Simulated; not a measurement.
# 2H-MoS2 on TaC(111): work function and capacitance, part 2 of 5

Wanted: Δφ, ε and EOT of 2H-MoS2 on TaC(111).

Plane-wave DFT, PBE-D3(BJ), built-in PAW.

So far: The starting structure; The bare metal.

**2. The bare metal (continued)**

Running mean over 2.558 and then 6.263 Å of the planar mean; the ramp of the sawtooth is left out. Table of electron's electrostatic potential energy less the Fermi level by z:

| z (Å) | electron's electrostatic potential energy less the Fermi level (eV) |
| --- | --- |
| 3 | 4.74 |
| 4 | 4.58 |
| 5 | 3.59 |
| 6 | 1.55 |
| 7 | -1.02 |
| 8 | -3.69 |
| 9 | -6.37 |
| 10 | -8.92 |
| 11 | -10.9 |
| 12 | -11.8 |
| 13 | -12.1 |
| 14 | -11.8 |
| 15 | -10.5 |
| 16 | -8.20 |
| 17 | -5.60 |
| 18 | -2.91 |
| 19 | -0.124 |
| 20 | 2.39 |
| 21 | 4.08 |
| 22 | 4.62 |

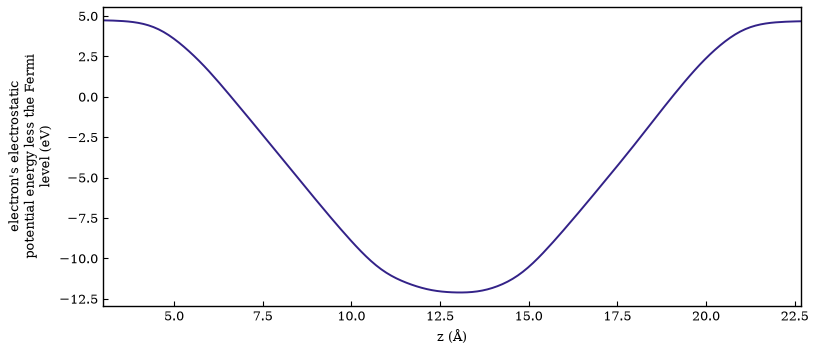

Electron's electrostatic potential energy less the Fermi level, plotted against z.

The relaxation took 4 steps and lowered the energy by 0.15 eV; the largest force on the free atoms ends at 0.0043 eV/Å.

The work function of the upper face is 4.69 eV.

**3. Film on the metal, relaxed, 10 atoms, units 1**

System of this step: 1 unit of 2H-MoS2 on TaC(111). The cell holds 10 atoms: 4 Ta, 3 C, 2 S and 1 Mo. Cell: a = 3.180 Å, b = 3.180 Å, c = 32.036 Å, α = 90.0°, β = 90.0°, γ = 120.0°. Regions: metal, 7 atoms (4 Ta and 3 C); film, 3 atoms (2 S and 1 Mo). Vacuum lies along c.

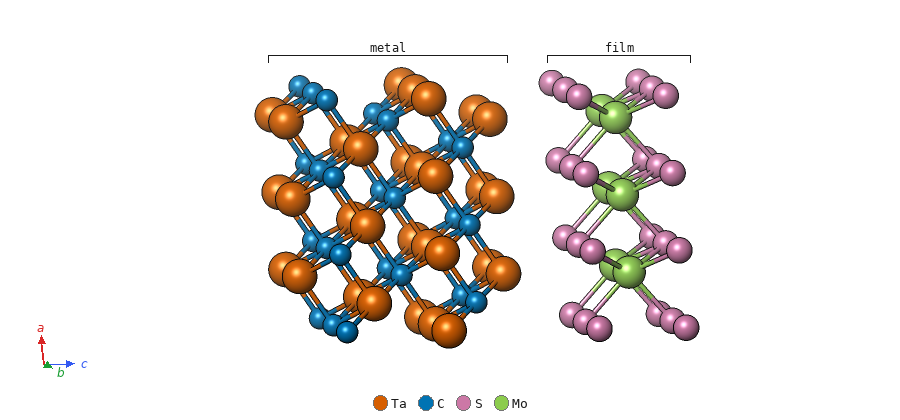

The cell of this step (tantalum orange, carbon blue, sulfur pink, molybdenum green). Bonds to atoms that aren't drawn are left out. 3×2×1 cells are drawn. Some periodic images of atoms are drawn too.

The structure is relaxed first, because levels and dipoles at a surface follow the positions of the outer atoms.

input.yaml reads:

```yaml
crystal:
  lattice:
    - [3.18, 0.0, 0.0]
    - [-1.59, 2.753960784, 0.0]
    - [0.0, 0.0, 32.0363836415]
  atoms:
    - { symbol: Ta, position: [0.66666667, 0.33333333, 0.2809305851] }
    - { symbol: C, position: [0.0, 0.0, 0.3208528288] }
    - { symbol: Ta, position: [0.33333333, 0.66666667, 0.3607750726] }
    - { symbol: C, position: [0.66666667, 0.33333333, 0.4006973164] }
    - { symbol: Ta, position: [0.0, 0.0, 0.4406195602] }
    - { symbol: C, position: [0.33333333, 0.66666667, 0.4805418039] }
    - { symbol: Ta, position: [0.66666667, 0.33333333, 0.5204640477] }
    - { symbol: S, position: [3.3e-09, 0.9999999967, 0.617229027] }
    - { symbol: Mo, position: [0.6666666733, 0.3333333267, 0.668149221] }
    - { symbol: S, position: [3.3e-09, 0.9999999967, 0.7190694149] }
kpoints:
  mp_grid: { grid: [12, 12, 1] }
hamiltonian:
  xc: pbe
  dispersion: d3bj
scf:
  occupations: { method: fermi_dirac, width: 0.1 }
  convergence: { dr2_threshold: 1.0e-09 }
efield:
  axis: 3
  dipole_correction: true
  ramp_position: 0.97
  ramp_width: 0.06
relax:
  f_tol: 0.01
  max_steps: 90
  constraints: [{ sites: [0, 1, 2] }]
output:
  write_potential: true
  write_density: true
  volumetric_format: npy
```

On the command line:

```console
dft run input.yaml --threads 4 --pin off --max-ram 8192MiB --backend cpu --events-out ev --progress --plain --runs-dir out
```

Numbers of over 12 decimals in the logs are rounded to 6 here.

Output:

```text
[...]
Crystal: 10 atoms, lattice volume = 280.562 Å³
Basis set: ecut = 420 eV, 5519 PW (Γ), exchange–correlation on 48×48×432 points (8 copies of the dense FFT grid, shifted against one another)
Bands: 55, of which v1, the nominal top of the filled ones, is band 45 counted from 1 (44 counted from 0)
Symmetry: 6 space group operations
[...]
k-points: 19 of 144 (time reversal used)
[...]
SCF iter   1: F=—  HF=-47249.901131 eV  |F-HF|=—  |Δ(HF+E_count)|=         —  Δρ=5.59e-3  dr2=9.98e-1  ethr=1.77e-3  p=-0.011 e·Å  D=-7.37e-3 V/Å  ΔV_dip=0.24 eV  dr2_dipole=2.43e-1  V_vac-E_F(+/−)=5.49/5.26 eV  ⟨swp⟩=7.8  Hψ=5107  notcnv=0
[...]
SCF iter  13: F=-47249.833373 eV  HF=-47249.833373 eV  |F-HF|=1.89e-10  |Δ(HF+E_count)|=   2.25e-9  Δρ=1.69e-7  dr2=1.77e-10  ethr=1.11e-12  p=-0.003 e·Å  D=-1.83e-3 V/Å  ΔV_dip=0.06 eV  dr2_dipole=1.65e-11  V_vac-E_F(+/−)=4.81/4.75 eV  ⟨swp⟩=9.0  Hψ=6731  notcnv=0
SCF 1 converged in 13 iterations: F = -47249.833373 eV  dr2 = 1.77e-10
[...]
relax step   1: F+E_penalty+E_count = -47249.83337322 eV  Δ(F+E_penalty+E_count) = +0.000e0 eV  max|allowed force component| = 1.584e0 eV/Å  Δτ_max = 0.0000 Å  (13 SCF iters, accepted)
[...]
SCF iter  13: F=-47250.000999 eV  HF=-47250.000999 eV  |F-HF|=1.96e-10  |Δ(HF+E_count)|=  3.42e-10  Δρ=1.30e-7  dr2=2.49e-10  ethr=1.11e-12  p=0.003 e·Å  D=1.77e-3 V/Å  ΔV_dip=-0.06 eV  dr2_dipole=3.03e-12  V_vac-E_F(+/−)=4.70/4.76 eV  ⟨swp⟩=9.2  Hψ=6582  notcnv=0
SCF 2 converged in 13 iterations: F = -47250.000999 eV  dr2 = 2.49e-10
[...]
relax step   2: F+E_penalty+E_count = -47250.00099898 eV  Δ(F+E_penalty+E_count) = -1.676e-1 eV  max|allowed force component| = 1.376e0 eV/Å  Δτ_max = 0.1937 Å  (13 SCF iters, accepted)
[...]
SCF iter  12: F=-47250.129022 eV  HF=-47250.129022 eV  |F-HF|=1.53e-10  |Δ(HF+E_count)|=   2.50e-9  Δρ=2.09e-7  dr2=3.85e-10  ethr=1.11e-12  p=0.002 e·Å  D=1.53e-3 V/Å  ΔV_dip=-0.05 eV  dr2_dipole=6.15e-11  V_vac-E_F(+/−)=4.70/4.75 eV  ⟨swp⟩=9.0  Hψ=6697  notcnv=0
SCF 3 converged in 12 iterations: F = -47250.129022 eV  dr2 = 3.85e-10
relax step   3: F+E_penalty+E_count = -47250.12902188 eV  Δ(F+E_penalty+E_count) = -1.280e-1 eV  max|allowed force component| = 3.341e-1 eV/Å  Δτ_max = 0.1954 Å  (12 SCF iters, accepted)
[... from here on, the SCF cycles and remarks between the steps are left out ...]
relax step   4: F+E_penalty+E_count = -47250.21573304 eV  Δ(F+E_penalty+E_count) = -8.671e-2 eV  max|allowed force component| = 3.950e-1 eV/Å  Δτ_max = 0.1905 Å  (10 SCF iters, accepted)
relax step   5: F+E_penalty+E_count = -47250.33430638 eV  Δ(F+E_penalty+E_count) = -1.186e-1 eV  max|allowed force component| = 5.420e-1 eV/Å  Δτ_max = 0.1950 Å  (10 SCF iters, accepted)
relax step   6: F+E_penalty+E_count = -47250.48407260 eV  Δ(F+E_penalty+E_count) = -1.498e-1 eV  max|allowed force component| = 6.803e-1 eV/Å  Δτ_max = 0.1927 Å  (10 SCF iters, accepted)
relax step   7: F+E_penalty+E_count = -47250.66155885 eV  Δ(F+E_penalty+E_count) = -1.775e-1 eV  max|allowed force component| = 6.880e-1 eV/Å  Δτ_max = 0.1980 Å  (11 SCF iters, accepted)
relax step   8: F+E_penalty+E_count = -47250.80793652 eV  Δ(F+E_penalty+E_count) = -1.464e-1 eV  max|allowed force component| = 5.531e-1 eV/Å  Δτ_max = 0.1988 Å  (10 SCF iters, accepted)
relax step   9: F+E_penalty+E_count = -47250.87264121 eV  Δ(F+E_penalty+E_count) = -6.470e-2 eV  max|allowed force component| = 3.145e-1 eV/Å  Δτ_max = 0.1897 Å  (10 SCF iters, accepted)
relax step  10: F+E_penalty+E_count = -47250.87612376 eV  Δ(F+E_penalty+E_count) = -3.483e-3 eV  max|allowed force component| = 1.008e-1 eV/Å  Δτ_max = 0.0351 Å  (9 SCF iters, accepted)
relax step  11: F+E_penalty+E_count = -47250.87660319 eV  Δ(F+E_penalty+E_count) = -4.794e-4 eV  max|allowed force component| = 1.036e-2 eV/Å  Δτ_max = 0.0065 Å  (7 SCF iters, accepted)
SCF iter   1: F=—  HF=-47250.876603 eV  |F-HF|=—  |Δ(HF+E_count)|=         —  Δρ=4.14e-5  dr2=1.72e-5  ethr=5.59e-7  p=0.002 e·Å  D=1.08e-3 V/Å  ΔV_dip=-0.03 eV  dr2_dipole=7.57e-7  V_vac-E_F(+/−)=4.72/4.76 eV  ⟨swp⟩=2.0  Hψ=1486  notcnv=0
[...]
SCF iter   6: F=-47250.876610 eV  HF=-47250.876610 eV  |F-HF|=8.73e-11  |Δ(HF+E_count)|=   2.87e-9  Δρ=1.44e-7  dr2=1.43e-10  ethr=1.11e-12  p=0.002 e·Å  D=1.10e-3 V/Å  ΔV_dip=-0.04 eV  dr2_dipole=4.19e-11  V_vac-E_F(+/−)=4.72/4.76 eV  ⟨swp⟩=9.4  Hψ=6976  notcnv=0
SCF 12 converged in 6 iterations: F = -47250.876610 eV  dr2 = 1.43e-10
relax step  12: F+E_penalty+E_count = -47250.87660958 eV  Δ(F+E_penalty+E_count) = -6.391e-6 eV  max|allowed force component| = 1.403e-3 eV/Å  Δτ_max = 0.0007 Å  (6 SCF iters, accepted)
NSCF: frozen V_eff on 19 k-points
the band table was solved once a step of the walk had ended and its energy, with any forces and stress, was formed, with the checks that follow a solve (4766 applications of the Hamiltonian). They found nothing against the state; the energy, forces and stress were not computed again (output.eigenvalues in the input reference)
SCF converged after 6 iterations
Free energy (F): -47250.876610 eV
[...]
Internal energy: -47250.730262 eV  (E = F + TS)
E sigma→0 (E₀):  -47250.803436 eV
Entropy (-TS):   -0.146348 eV (-14.635 meV/atom)
Fermi energy:    5.882641 eV
Dipole field:    D = 0.001088 V/Å  (p = 0.001687 e·Å, saw-weighted, corrected)
Work function:   Φ+ = 4.7220 eV   Φ− = 4.7569 eV
[...]
--- Forces (eV/Å), atoms counted from 1 ---
  atom   1  Ta     0.00000000     0.00000000     2.04926612
  atom   2  C     -0.00000000    -0.00000000    -1.15626330
  atom   3  Ta    -0.00000000    -0.00000000    -0.89326473
  atom   4  C      0.00000000    -0.00000000     0.00091354
  atom   5  Ta     0.00000000     0.00000000     0.00028064
  atom   6  C     -0.00000000     0.00000000     0.00024911
  atom   7  Ta     0.00000000    -0.00000000    -0.00140332
  atom   8  S      0.00000000     0.00000000     0.00003428
  atom   9  Mo    -0.00000000     0.00000000    -0.00011204
  atom  10  S      0.00000000     0.00000000     0.00030093
  max |Σ_I F_I| component: 1.24e-6 eV/Å
--- Band table (eV; the first three rows and the last of 19) ---
  k-point 0: bands = [... 41 lower, 4.7080, 4.7080, 4.8009, 5.3174, 5.7081, 5.7081, 5.8955, 5.8955, ... 6 higher]
  k-point 1: bands = [... 41 lower, 4.3581, 4.7868, 4.8497, 5.3521, 5.4710, 5.6397, 6.0991, 6.2259, ... 6 higher]
  k-point 2: bands = [... 41 lower, 4.0987, 4.7539, 5.0519, 5.1534, 5.6777, 5.8475, 6.0211, 6.5047, ... 6 higher]
  k-point 18: bands = [... 41 lower, 5.1860, 5.4005, 5.5212, 5.7349, 6.2045, 6.6309, 7.1986, 7.2863, ... 6 higher]
--- Relaxed structure (12 steps of the walk, 12 accepted, 0 SCFs on fresh bases) ---
  F+E_penalty+E_count = -47250.87660958 eV   max|allowed force component| = 1.403e-3 eV/Å
  atoms:
    - { symbol: Ta, position: [0.666667, 0.333333, 0.280931] }
    - { symbol: C, position: [1.5103809062346412e-17, 1.4802973606523377e-17, 0.320853] }
    - { symbol: Ta, position: [0.333333, 0.666667, 0.360775] }
    - { symbol: C, position: [0.666667, 0.333333, 0.401433] }
    - { symbol: Ta, position: [1.580452574354996e-17, 1.48029736065248e-17, 0.442499] }
    - { symbol: C, position: [0.333333, 0.666667, 0.481047] }
    - { symbol: Ta, position: [0.666667, 0.333333, 0.517975] }
    - { symbol: S, position: [0.0, 1.0, 0.573902] }
    - { symbol: Mo, position: [0.666667, 0.333333, 0.625773] }
    - { symbol: S, position: [0.0, 1.0, 0.674047] }
```

Wall time 1.7 min (4 threads of Arm Neoverse V1, shared host); peak memory 0.7 GiB.

Relaxation path:

| step | energy less that of the first step (eV) | largest force component (eV/Å) |
| --- | --- | --- |
| 1 | 0.0000 | 1.5838 |
| 2 | -0.1676 | 1.3760 |
| 3 | -0.2956 | 0.3341 |
| 4 | -0.3824 | 0.3950 |
| 5 | -0.5009 | 0.5420 |
| 6 | -0.6507 | 0.6803 |
| 7 | -0.8282 | 0.6880 |
| 8 | -0.9746 | 0.5531 |
| 9 | -1.0393 | 0.3145 |
| 10 | -1.0428 | 0.1008 |
| 11 | -1.0432 | 0.0104 |
| 12 | -1.0432 | 0.0014 |

Forces are held to the 6 operations that the run works with; a distortion that breaks them can't arise in this run.

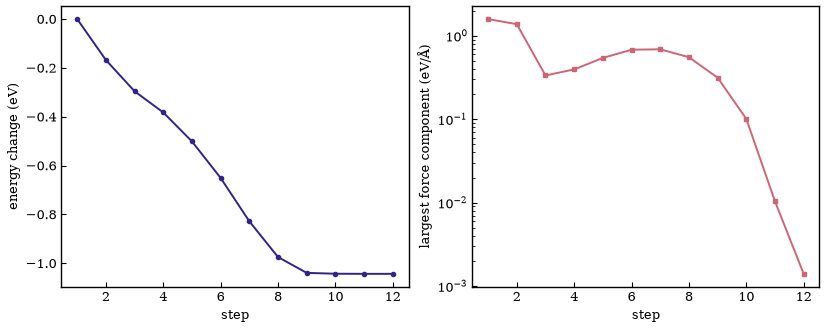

Energy and largest force along the relaxation.

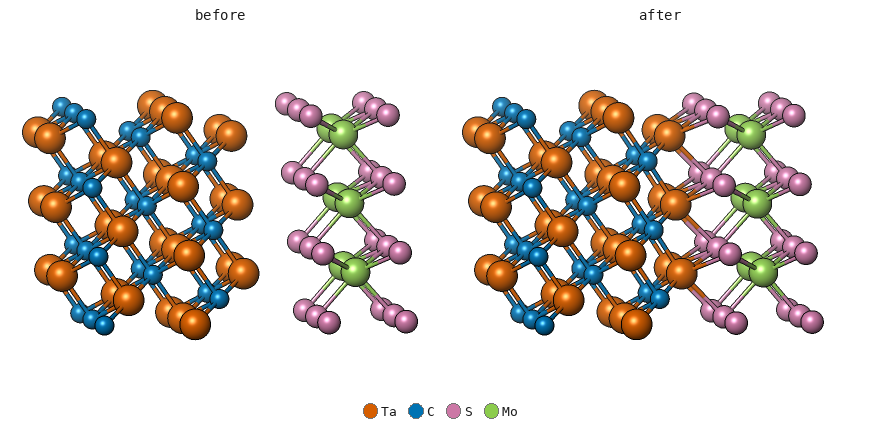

Before and after, at one scale. Bonds to atoms that aren't drawn are left out.

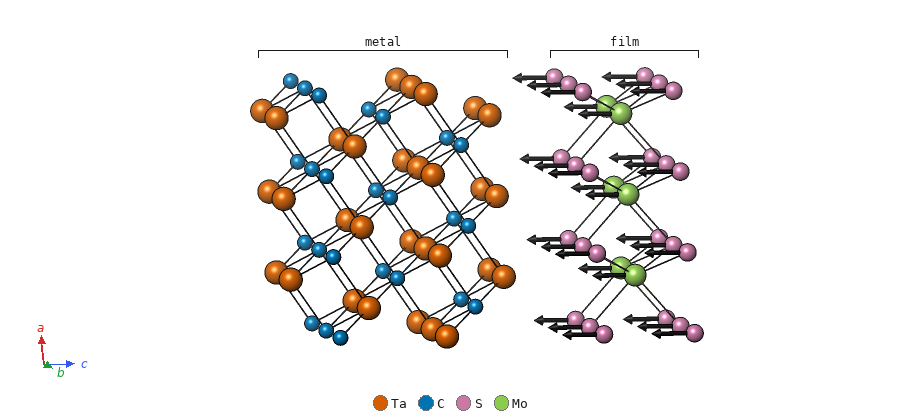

Displacements in the relaxation, scaled; the longest in the cell stands for 1.44 Å. Bonds to atoms that aren't drawn are left out. 3×2×1 cells are drawn. Some periodic images of atoms are drawn too.

The atoms that moved most (Å):

| atom | dx | dy | dz | length |
| --- | --- | --- | --- | --- |
| S10 | 0.000 | 0.000 | -1.442 | 1.442 |
| S8 | 0.000 | 0.000 | -1.388 | 1.388 |
| Mo9 | 0.000 | 0.000 | -1.358 | 1.358 |
| Ta7 | 0.000 | 0.000 | -0.080 | 0.080 |
| Ta5 | 0.000 | 0.000 | 0.060 | 0.060 |
| C4 | 0.000 | 0.000 | 0.024 | 0.024 |
| C6 | 0.000 | 0.000 | 0.016 | 0.016 |

Numbers from this step:

| Item | Value |
| --- | --- |
| energy at zero smearing | -47250.8034 eV |
| work function, upper face | 4.722 eV |
| work function, lower face | 4.757 eV |
| dipole along the normal | 0.001687 e·Å |
| step between the vacuum levels | -0.03486 eV |

Running mean over 2.558 and then 6.263 Å of the planar mean; the ramp of the sawtooth is left out. Electron's electrostatic potential energy less the Fermi level against z:

| z (Å) | electron's electrostatic potential energy less the Fermi level (eV) |
| --- | --- |
| 4 | 4.57 |
| 6 | 1.54 |
| 8 | -3.72 |
| 10 | -8.97 |
| 12 | -12.0 |
| 14 | -12.4 |
| 16 | -11.8 |
| 18 | -11.7 |
| 20 | -8.59 |
| 22 | -3.93 |
| 24 | 1.40 |
| 26 | 4.45 |
| 28 | 4.72 |

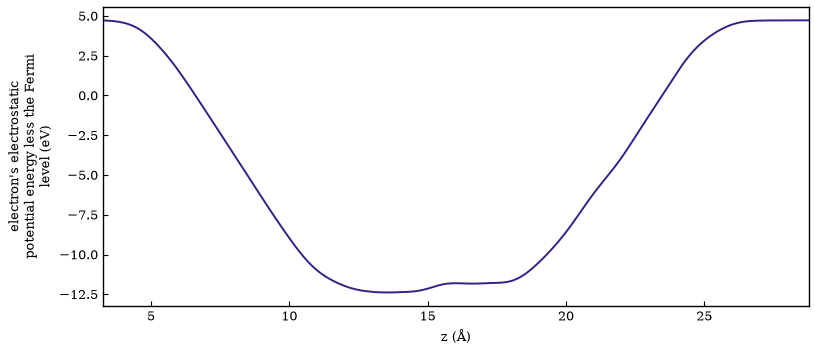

Electron's electrostatic potential energy less the Fermi level against z.

The relaxation took 12 steps and lowered the energy by 1.0 eV; the largest force on the free atoms ends at 0.0014 eV/Å.

The work function is now 4.72 eV, +0.03 eV from the bare metal.

**4. Atoms held, 10 atoms, units 1, field 0.1 V/Å**

A sawtooth potential applies the field, turning back in the middle of the vacuum. With the dipole correction the typed value is the field outside the slab. The induced dipole is small, so the SCF threshold is tight.

input.yaml reads:

```yaml
crystal:
  lattice:
    - [3.18, 0.0, 0.0]
    - [-1.59, 2.753960784, 0.0]
    - [0.0, 0.0, 32.0363836415]
  atoms:
    - { symbol: Ta, position: [0.6666666667, 0.3333333333, 0.2809305851] }
    - { symbol: C, position: [0.0, 0.0, 0.3208528288] }
    - { symbol: Ta, position: [0.3333333333, 0.6666666667, 0.3607750726] }
    - { symbol: C, position: [0.6666666667, 0.3333333333, 0.4014325532] }
    - { symbol: Ta, position: [0.0, 0.0, 0.4424990376] }
    - { symbol: C, position: [0.3333333333, 0.6666666667, 0.4810469653] }
    - { symbol: Ta, position: [0.6666666667, 0.3333333333, 0.5179746075] }
    - { symbol: S, position: [0.0, 1.0, 0.5739016085] }
    - { symbol: Mo, position: [0.6666666667, 0.3333333333, 0.6257728426] }
    - { symbol: S, position: [0.0, 1.0, 0.6740474282] }
kpoints:
  mp_grid: { grid: [12, 12, 1] }
hamiltonian:
  xc: pbe
  dispersion: d3bj
scf:
  occupations: { method: fermi_dirac, width: 0.1 }
  convergence: { dr2_threshold: 1.0e-10 }
efield:
  axis: 3
  dipole_correction: true
  ramp_position: 0.97
  ramp_width: 0.06
  amplitude: 0.1
output:
  write_potential: true
  write_density: true
  volumetric_format: npy
```

Output:

```text
[...]
Crystal: 10 atoms, lattice volume = 280.562 Å³
Basis set: ecut = 420 eV, 5519 PW (Γ)
Bands: 55, of which v1, the nominal top of the filled ones, is band 45 counted from 1 (44 counted from 0)
Symmetry: 6 space group operations
[...]
k-points: 19 of 144 (time reversal used)
[...]
SCF iter   1: F=—  HF=-47260.572130 eV  |F-HF|=—  |Δ(HF+E_count)|=         —  Δρ=9.09e-2  dr2=1.17e2  ethr=3.10e-3  p=0.075 e·Å  D=4.81e-2 V/Å  ΔV_dip=-1.54 eV  dr2_dipole=1.37e1  V_vac-E_F(+/−)=7.10/5.70 eV  ⟨swp⟩=8.7  Hψ=5380  notcnv=0
[...]
SCF iter  15: F=-47250.880626 eV  HF=-47250.880626 eV  |F-HF|=2.18e-11  |Δ(HF+E_count)|=  1.02e-10  Δρ=8.03e-8  dr2=3.52e-11  ethr=1.00e-12  p=0.077 e·Å  D=5.00e-2 V/Å  ΔV_dip=-1.60 eV  dr2_dipole=2.18e-12  V_vac-E_F(+/−)=5.50/4.16 eV  ⟨swp⟩=7.3  Hψ=3530  notcnv=0
SCF 1 converged in 15 iterations: F = -47250.880626 eV  dr2 = 3.52e-11
[...]
WARN: The output density's exchange-correlation potential varies sharply where the density is thin. Do not read a vacuum level from v_tot or v_xc, or from such a field of the output density. On a cell that repeats whose density bears no net charge and no dipole along the vacuum's axis use v_es (v_loc + v_h of the components); under efield.dipole_correction with no amplitude use v_es + v_field, which holds any externa [...]
SCF converged after 15 iterations
Free energy (F): -47250.880626 eV
[...]
Internal energy: -47250.734552 eV  (E = F + TS)
E sigma→0 (E₀):  -47250.807589 eV
Entropy (-TS):   -0.146074 eV (-14.607 meV/atom)
Fermi energy:    5.817648 eV
Dipole field:    D = 0.049956 V/Å  (p = 0.077457 e·Å, saw-weighted, corrected)
Work function:   not extracted (applied field tilts the vacuum); planar V_es + V_field profile in the machine report
[...]
--- Band table (eV; the first three rows and the last of 19) ---
  k-point 0: bands = [... 41 lower, 4.6429, 4.6429, 4.7361, 5.2365, 5.6440, 5.6440, 5.8305, 5.8305, ... 6 higher]
  k-point 1: bands = [... 41 lower, 4.2942, 4.7219, 4.7808, 5.2828, 5.4019, 5.5753, 6.0319, 6.1612, ... 6 higher]
  k-point 2: bands = [... 41 lower, 4.0436, 4.6840, 4.9874, 5.0870, 5.6135, 5.7829, 5.9526, 6.4359, ... 6 higher]
  k-point 18: bands = [... 41 lower, 5.1207, 5.3385, 5.4558, 5.6705, 6.1415, 6.5659, 7.1345, 7.2222, ... 6 higher]
```

It took 15 s on 4 threads; peak memory 0.72 GiB; 60 s of CPU time.

The column dr2 measures how far the density is from self-consistency, as an energy; F and HF (Harris–Foulkes) agree once it is small.

Numbers from this step:

| Item | Value |
| --- | --- |
| energy at zero smearing | -47250.8076 eV |
| dipole along the normal | 0.07746 e·Å |

The dipole is 0.0775 e·Å.

[end of part 2 of 5]

[Logs are printed without paths, hosts, clocks, repeated set-up lines and the standing remarks that a program may print on its own settings, such as how far it seeks lower states.]

[Hosts, paths, dates, database ids (printed as entryN), source tags and the programs' standing remarks are cut or masked in the printed files.]

[Maps of the electrostatic potential energy from the program leave out the sawtooth potential of an applied field or a dipole correction, so their vacuum need not be flat; planar profiles and work functions include it.]
